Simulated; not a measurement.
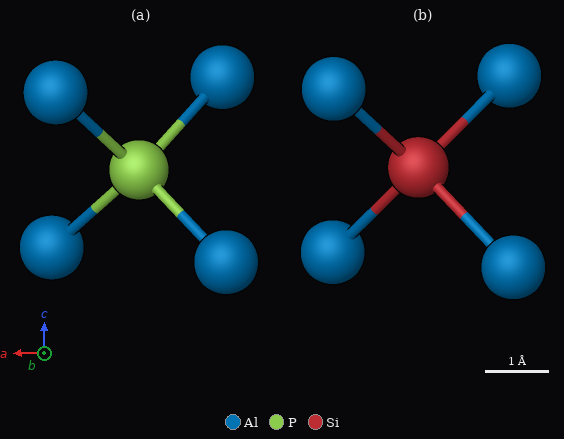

Left: perfect AlP. Right: the same region with one point defect, after relaxing the atoms in a supercell of 64 sites. Style: ball-and-stick. Shown: the atoms within 3.3 Å of one point, from a free direction.

Method: DFT, PBEsol, PAW, plane waves. Settings: plane-wave cutoff 420 eV; k-point mesh 1 × 1 × 1; mesh shifted by (0.25, 0.25, 0.25); collinear spin. Fermi-Dirac smearing of 0.01 eV. A uniform background neutralises the charged cell. The axes drawn are those of the host's conventional cell.

Question: What kind of defect was made?

Answer: A phosphorus atom is replaced by silicon.

The charge state of the cell is +1.

Question: What does the relaxation do around it?

Answer: In the host the P atom has 4 Al at 2.37 Å; the Si atom ends with 4 Al at 2.40 to 2.50 Å. Of the host's atoms, an aluminium atom moves furthest from its site, by 0.12 Å. The Si atom itself moves 0.08 Å from where it was put. The cell's net moment is 2.00 μB.

Limits of the set-up: the cell is charged, on a uniform background, and energies carry no finite-size correction.

Cost: the PBEsol relaxation behind this (64 atoms in its input) took 3.8 s on one NVIDIA GB200 GPU, with 8 threads of Arm Neoverse V2. The machine was shared, so the time is rough. The program was a development build.
